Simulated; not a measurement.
**H3InO3: molecular dynamics**

Purpose: to follow the molecule's vibrations and see whether its bonds hold. The start is relaxed first. Runs: 150 steps of 0.25 fs under a Langevin thermostat, set from 300 K to 600 K by a schedule; 150 steps of 0.5 fs under a Langevin thermostat at 1000 K.

All numbers below are computed with an electronic-structure code (RKS B3LYP/def2-SVP).

### Step 1. Starting point

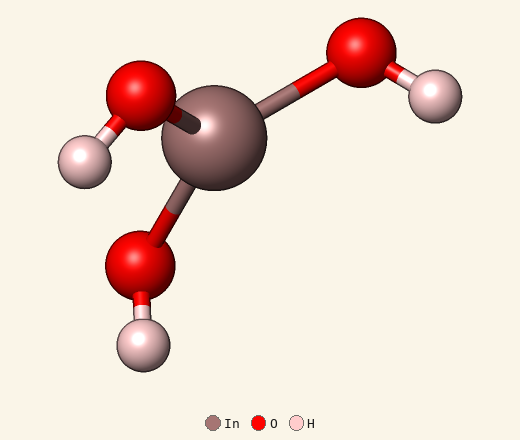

The starting structure, seen from a free direction (indium brown, oxygen red, hydrogen pink).

Coordinates:

```xyz
7

In    0.0000    0.0000    0.0000
O     0.0000    0.0000    1.9900
H    -0.9095   -0.2814    2.3271
O     1.7233    0.0000   -0.9950
H     2.0232   -0.9519   -1.1499
O    -1.7233    0.0000   -0.9950
H    -2.2330   -0.8467   -0.7865
```

### Step 2. Preparing the start

input.yaml

```yaml
crystal:
  periodic: [false, false, false]
  atoms:
    - { symbol: In, position_ang: [0.0, 0.0, 0.0] }
    - { symbol: O, position_ang: [0.0, 0.0, 1.99] }
    - { symbol: H, position_ang: [-0.9095, -0.2814, 2.3271] }
    - { symbol: O, position_ang: [1.7233, 0.0, -0.995] }
    - { symbol: H, position_ang: [2.0232, -0.9519, -1.1499] }
    - { symbol: O, position_ang: [-1.7233, 0.0, -0.995] }
    - { symbol: H, position_ang: [-2.233, -0.8467, -0.7865] }
basis:
  gaussian: { orbitals: def2-SVP }
hamiltonian:
  xc: b3lyp
relax:
  f_tol: 0.02
  max_steps: 40
```

The run is started by

```sh
> dft run input.yaml --threads 2 --pin off --max-ram 3072MiB --backend cpu --events-out ev --progress --plain --runs-dir out
```

Log, shortened:

```text
Warning: RAYON_NUM_THREADS=2 ignored (pool sized by the plan → 2); use --threads N
[...]
Functional definition: B3LYP
[...]
951 factors; integrals over basis functions are off by at most 2.7e-4 eV
[...]
mean field -11360.83661643 eV, -417.5030450023 hartree, gradient 6.6e-6 eV, S^2 0.000000; 0 other end points of the search recorded, 0 dependent functions left out
[...]
reference -11360.83687926 eV, -417.5030546612 hartree; 24, 24 occupied and 59, 59 virtual orbitals, 951 factors
relax step   1: F+E_penalty+E_count = -11360.83661643 eV  Δ(F+E_penalty+E_count) = +0.000e0 eV  max|allowed force component| = 1.734e0 eV/Å  Δτ_max = 0.0000 Å  (27 SCF iters, accepted)
[...]
relax step   7: F+E_penalty+E_count = -11361.17005679 eV  Δ(F+E_penalty+E_count) = -8.610e-3 eV  max|allowed force component| = 3.644e-2 eV/Å  Δτ_max = 0.1452 Å  (30 SCF iters, accepted)
[...]
relax step   8: F+E_penalty+E_count = -11361.17156411 eV  Δ(F+E_penalty+E_count) = -1.507e-3 eV  max|allowed force component| = 7.468e-3 eV/Å  Δτ_max = 0.0554 Å  (29 SCF iters, accepted)
951 factors; integrals over basis functions are off by at most 8.1e-4 eV
mean field -11361.17156411 eV, -417.5153541025 hartree, gradient 1.8e-5 eV, S^2 0.000000; 1 other end points of the search recorded, 0 dependent functions left out
[...]
reference -11361.17181556 eV, -417.5153633430 hartree; 24, 24 occupied and 59, 59 virtual orbitals, 951 factors
Total energy: -11361.17181556 eV, -417.5153633430 hartree
Atom 0 at     0.063608    -0.280650     0.111022 Å, force    -0.001935     0.003867    -0.000797 eV/Å
Atom 1 at    -0.080886    -0.055781     2.094490 Å, force    -0.000248     0.002056    -0.000347 eV/Å
Atom 2 at    -1.002665    -0.030213     2.388186 Å, force     0.000860    -0.001759    -0.000828 eV/Å
Atom 3 at     1.889947    -0.301297    -0.691350 Å, force     0.002215    -0.007468     0.002403 eV/Å
Atom 4 at     1.832515    -0.440127    -1.648034 Å, force    -0.000655     0.005562    -0.001868 eV/Å
Atom 5 at    -1.483442    -0.483885    -1.158467 Å, force     0.000846    -0.003422     0.002442 eV/Å
Atom 6 at    -2.338378    -0.488048    -0.705147 Å, force    -0.001084     0.001165    -0.001005 eV/Å
Dipole moment:    -0.575664    -0.033170    -0.022627 e Å
```

Wall time 15 s (2 threads of Arm Neoverse V2, shared host); peak memory 0.17 GiB.

Step by step:

```
step  energy from step 1 (eV)  largest force component (eV/Å)
   1                   0.0000                          1.7339
   2                  -0.0263                          2.8264
   3                  -0.2173                          0.2175
   4                  -0.2473                          0.1925
   5                  -0.2964                          0.3789
   6                  -0.3248                          0.2223
   7                  -0.3334                          0.0364
   8                  -0.3349                          0.0075
```

Step 1 is the start.

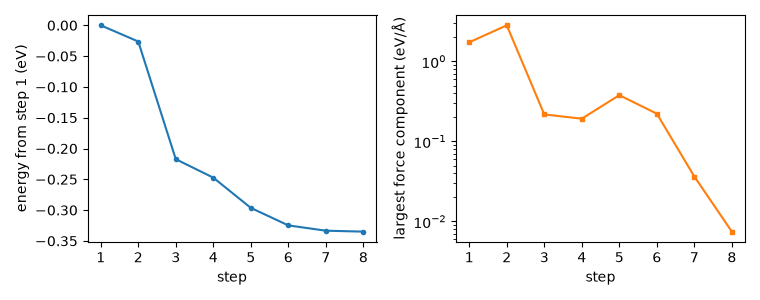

How energy and force went from step to step.

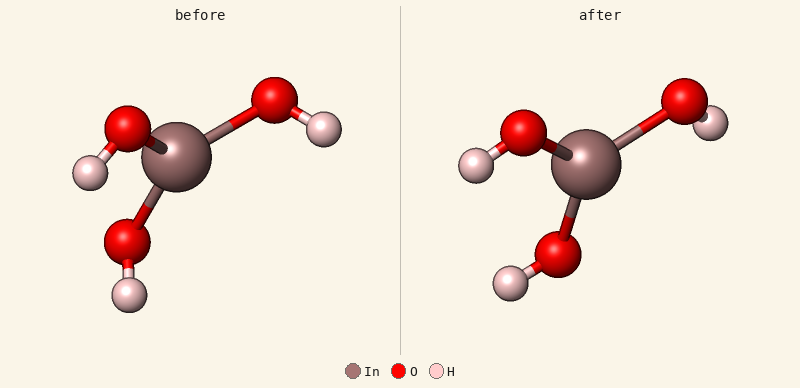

Before and after, at one scale.

After: Bond lengths: In1–O2 2.001 Å, O2–H3 0.968 Å, In1–O4 1.995 Å, O4–H5 0.968 Å, In1–O6 2.012 Å, O6–H7 0.968 Å. Angles: In1–O2–H3 111.9°, O2–In1–O4 117.8°, O2–In1–O6 125.5°, O4–In1–O6 116.7°, In1–O4–H5 110.2°, In1–O6–H7 112.6°.

### Step 3. Run 1

150 steps of 0.25 fs under a Langevin thermostat, set from 300 K to 600 K by a schedule, from the relaxed start.

input.yaml

```yaml
crystal:
  periodic: [false, false, false]
  atoms:
    - { symbol: In, position_ang: [0.063608, -0.28065, 0.111022] }
    - { symbol: O, position_ang: [-0.080886, -0.055781, 2.09449] }
    - { symbol: H, position_ang: [-1.002665, -0.030213, 2.388186] }
    - { symbol: O, position_ang: [1.889947, -0.301297, -0.69135] }
    - { symbol: H, position_ang: [1.832515, -0.440127, -1.648034] }
    - { symbol: O, position_ang: [-1.483442, -0.483885, -1.158467] }
    - { symbol: H, position_ang: [-2.338378, -0.488048, -0.705147] }
basis:
  gaussian: { orbitals: def2-SVP }
hamiltonian:
  xc: b3lyp
md:
  timestep: 0.25
  n_steps: 150
  ensemble: nvt_langevin
  temperature: 300.0
  initial_velocities: maxwell_boltzmann
  seed: 509595
  friction: 0.01
  temperature_schedule:
    - { n_steps: 37, end_temperature: 300.0 }
    - { n_steps: 113, end_temperature: 600.0 }
```

The run is started by

```sh
> dft run input.yaml --threads 2 --pin off --max-ram 3072MiB --backend cpu --events-out ev --progress --plain --runs-dir out
```

Log, shortened:

```text
Warning: RAYON_NUM_THREADS=2 ignored (pool sized by the plan → 2); use --threads N
[...]
[... 1 set-up line as earlier in the session ...]
[...]
950 factors; integrals over basis functions are off by at most 2.4e-4 eV
[...]
mean field -11361.17158754 eV, -417.5153549635 hartree, gradient 2.6e-5 eV, S^2 0.000000; 0 other end points of the search recorded, 0 dependent functions left out
[...]
reference -11361.17184069 eV, -417.5153642666 hartree; 24, 24 occupied and 59, 59 virtual orbitals, 950 factors
md step     0: t =     0.00 fs  T =   257.1 K (target 300.0 K)  F+E_penalty+E_count = -11361.17158754 eV  E_kin = 0.232668 eV  (26 SCF iters)
[...]
md step    18: t =     4.50 fs  T =   256.9 K (target 300.0 K)  F+E_penalty+E_count = -11361.13001062 eV  E_kin = 0.232436 eV  (27 SCF iters)
[...]
md step    36: t =     9.00 fs  T =   181.7 K (target 300.0 K)  F+E_penalty+E_count = -11361.05747340 eV  E_kin = 0.164405 eV  (26 SCF iters)
[...]
md step    54: t =    13.50 fs  T =   124.3 K (target 343.8 K)  F+E_penalty+E_count = -11360.99757442 eV  E_kin = 0.112497 eV  (24 SCF iters)
[...]
md step    72: t =    18.00 fs  T =   173.1 K (target 391.6 K)  F+E_penalty+E_count = -11361.02099066 eV  E_kin = 0.156642 eV  (24 SCF iters)
md step    73: t =    18.25 fs  T =   176.4 K (target 394.2 K)  F+E_penalty+E_count = -11361.02313508 eV  E_kin = 0.159569 eV  (23 SCF iters)
md step    74: t =    18.50 fs  T =   200.0 K (target 396.9 K)  F+E_penalty+E_count = -11361.02632741 eV  E_kin = 0.180976 eV  (25 SCF iters)
```

### Step 4. The output, continued: dynamics from the start

The log, continued, shortened:

```text
md step    75: t =    18.75 fs  T =   185.8 K (target 399.6 K)  F+E_penalty+E_count = -11361.03095070 eV  E_kin = 0.168090 eV  (25 SCF iters)
[...]
md step    94: t =    23.50 fs  T =   305.7 K (target 450.0 K)  F+E_penalty+E_count = -11361.07565320 eV  E_kin = 0.276590 eV  (27 SCF iters)
[...]
md step   113: t =    28.25 fs  T =   286.3 K (target 500.4 K)  F+E_penalty+E_count = -11361.02713783 eV  E_kin = 0.259076 eV  (25 SCF iters)
[...]
md step   132: t =    33.00 fs  T =   184.4 K (target 550.9 K)  F+E_penalty+E_count = -11360.93719975 eV  E_kin = 0.166822 eV  (24 SCF iters)
[...]
md step   149: t =    37.25 fs  T =   337.3 K (target 596.0 K)  F+E_penalty+E_count = -11360.96346256 eV  E_kin = 0.305160 eV  (32 SCF iters)
[...]
md step   150: t =    37.50 fs  T =   334.3 K (target 598.7 K)  F+E_penalty+E_count = -11360.96604331 eV  E_kin = 0.302463 eV  (29 SCF iters)
Total energy: -11360.96630428 eV, -417.5078109427 hartree
Atom 0 at     0.059245    -0.354542     0.098549 Å, force    -1.153688     0.451092     0.216284 eV/Å
Atom 1 at    -0.002696     0.043695     2.133727 Å, force    -0.137242    -0.651058    -1.127789 eV/Å
Atom 2 at    -0.550413    -0.693892     2.456775 Å, force     0.048591     0.242561     0.300142 eV/Å
Atom 3 at     1.832196    -0.299172    -0.789281 Å, force     0.266177     0.021772     0.227876 eV/Å
Atom 4 at     1.800864    -0.368714    -1.748662 Å, force    -0.132666    -0.046006    -0.269842 eV/Å
Atom 5 at    -1.629676    -0.402949    -1.120308 Å, force     0.786363    -0.154512     0.528592 eV/Å
Atom 6 at    -2.441984    -0.776506    -0.736818 Å, force     0.322465     0.136151     0.124737 eV/Å
Dipole moment:    -0.380709    -0.458336    -0.057564 e Å
```

Wall time 3.8 min (2 threads of Arm Neoverse V2, shared host); peak memory 0.16 GiB.

### Step 5. What the atoms did

One step in 8; energies are changes from step 0:

```
time (fs)  T (K)  potential energy change (meV/atom)
      0.0    257                                 0.0
      2.0    284                                 3.4
      4.0    265                                 4.8
      6.0    218                                10.1
      8.0    199                                13.6
     10.0    146                                18.8
     12.0    139                                21.7
     14.0    117                                25.1
     16.0    140                                22.9
     18.0    173                                21.5
     20.0    249                                15.7
     22.0    247                                15.6
     24.0    323                                12.8
     26.0    330                                15.0
     28.0    287                                20.0
     30.0    208                                27.1
     32.0    183                                33.3
     34.0    210                                33.1
     36.0    256                                33.6
     37.5    334                                29.4
```

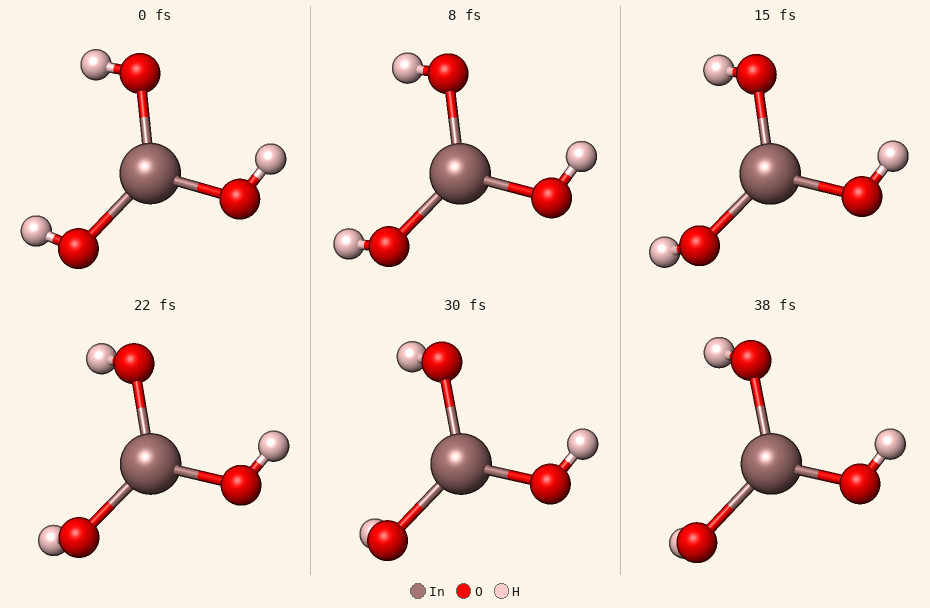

Six frames of the run, seen from a chosen angle. Sticks join atoms within a bonding distance in each frame.

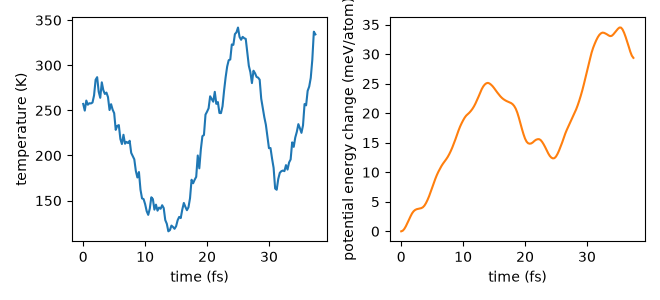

Time series of the run, each on its own scale.

[end of part 1 of 2]
